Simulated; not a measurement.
# CoSn3: one candidate structure

Aim: relax CoSn3 from this start, Cu3Au (L1_2) type (Pm-3m, No. 221), and see where it ends.

Method: DFT r2SCAN, scalar-relativistic, plane waves, PAW.

1 further run of the same task is left out (it didn't finish).

## (1) The structure to begin with

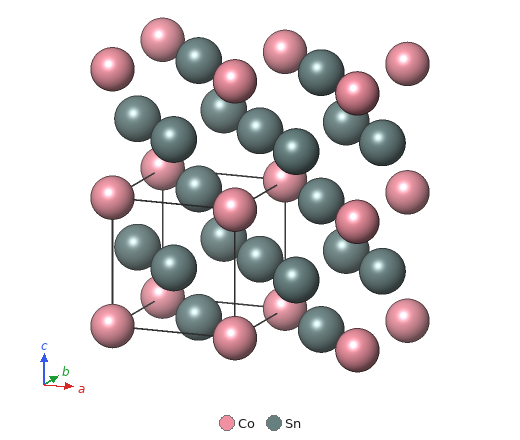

The starting structure, seen slightly off an axis (cobalt pink, tin teal). 2×1×2 cells are drawn. Atoms on the faces are drawn again on the opposite ones.

Structure file:

```cif
data_structure
_symmetry_space_group_name_H-M 'Pm-3m'
_symmetry_Int_Tables_number 221
_cell_length_a 4.3413
_cell_length_b 4.3413
_cell_length_c 4.3413
_cell_angle_alpha 90.000
_cell_angle_beta 90.000
_cell_angle_gamma 90.000
_cell_volume 81.82
loop_
_atom_site_label
_atom_site_type_symbol
_atom_site_symmetry_multiplicity
_atom_site_Wyckoff_symbol
_atom_site_fract_x
_atom_site_fract_y
_atom_site_fract_z
_atom_site_occupancy
Co1 Co 1 a 0.00000 0.00000 0.00000 1
Sn1 Sn 3 c 0.00000 0.50000 0.50000 1
```

## (2) Quick check of gap, pressure and forces

Contents of input.yaml:

```yaml
crystal:
  lattice:
    - [4.3412697, 0.0, 0.0]
    - [0.0, 4.3412697, 0.0]
    - [0.0, 0.0, 4.3412697]
  atoms:
    - { symbol: Co, position: [0.0, 0.0, 0.0], spin: 3.0 }
    - { symbol: Sn, position: [0.0, 0.5, 0.5] }
    - { symbol: Sn, position: [0.5, 0.0, 0.5] }
    - { symbol: Sn, position: [0.5, 0.5, 0.0] }
basis:
  ecutwfc: 500
kpoints:
  mp_grid: { grid: [4, 4, 4] }
hamiltonian:
  xc: r2scan
scf:
  occupations: { method: gaussian, width: 0.1 }
  lower_state_search: "off"
output:
  forces: true
  stress: true
  eigenvalues: true
  populations: true
magnetization:
  spin_polarized: true
```

Started as:

```
> dft run input.yaml --threads 1 --pin off --max-ram 3072MiB --backend cpu --events-out ev --progress --plain --runs-dir out
```

Log, shortened:

```text
[...]
this state was not tested for a lower state beside it, because the mixer in use, unlike msr1, does not test its closes by its own steps (another_mixer; see scf.mixing.algorithm and scf.lower_state_search)
SCF converged after 20 iterations
Magnetization: 2.0320 μB (30.5160 up, 28.4840 down)
Absolute magnetization: 2.2730 μB (∫|ρ↑−ρ↓|, with the PAW one-centre terms)
Spin contamination: 0.1515 ħ² per cell (⟨S²⟩ above its minimum at these occupations)
Per-site moments (μB) at R_I (Å): [(1.9688986737513334, 1.2662682630797466), (0.02331650025751531, 1.2662682630797466), (0.023316500257515298, 1.2662682630797466), (0.023316500257514694, 1.2662682630797466)]
[...]
--- Forces (eV/Å), atoms counted from 1 ---
  atom   1  Co    -0.00000000     0.00000000     0.00000000
  atom   2  Sn     0.00000000     0.00000000     0.00000000
  atom   3  Sn     0.00000000    -0.00000000     0.00000000
  atom   4  Sn     0.00000000     0.00000000     0.00000000
[...]
--- Stress (GPa, compression-positive) ---
        7.444604       0.000000       0.000000
       -0.000000       7.444604       0.000000
        0.000000       0.000000       7.444604
  P = ⅓ Tr σ = 7.4446 GPa (74.446 kbar)
--- Band table (eV; the first three rows and the last of 20) ---
[...]
--- Löwdin populations: 4 sites ---
  site symbol       q [e]    m [muB]
     0     Co     16.4174     1.9584
     1     Sn     14.0900     0.0289
     2     Sn     14.0900     0.0289
     3     Sn     14.0900     0.0289
  spilling = 0.005299 (of n_electrons = 59.000000)
```

Run time: 9.2 s. Hardware: 1 thread of Intel Xeon 6975P-C (Granite Rapids), shared host; peak memory 0.58 GiB.

By site:

| atom | moment in the atom's sphere (μB) | Löwdin electrons |
| --- | --- | --- |
| Co1 | 1.97 | 16.42 |
| Sn2 | 0.02 | 14.09 |
| Sn3 | 0.02 | 14.09 |
| Sn4 | 0.02 | 14.09 |

The Löwdin counts miss 0.31 of the 59 electrons, which the atomic orbitals do not span, so they are no charges.

From the probe: pressure 7.4 GPa, largest force 0.00 eV/Å, gap on this mesh none (metal). With stress or forces this large, a rough relaxation on a coarse mesh goes ahead of the careful one.

(Part 1 of 3 ends here.)
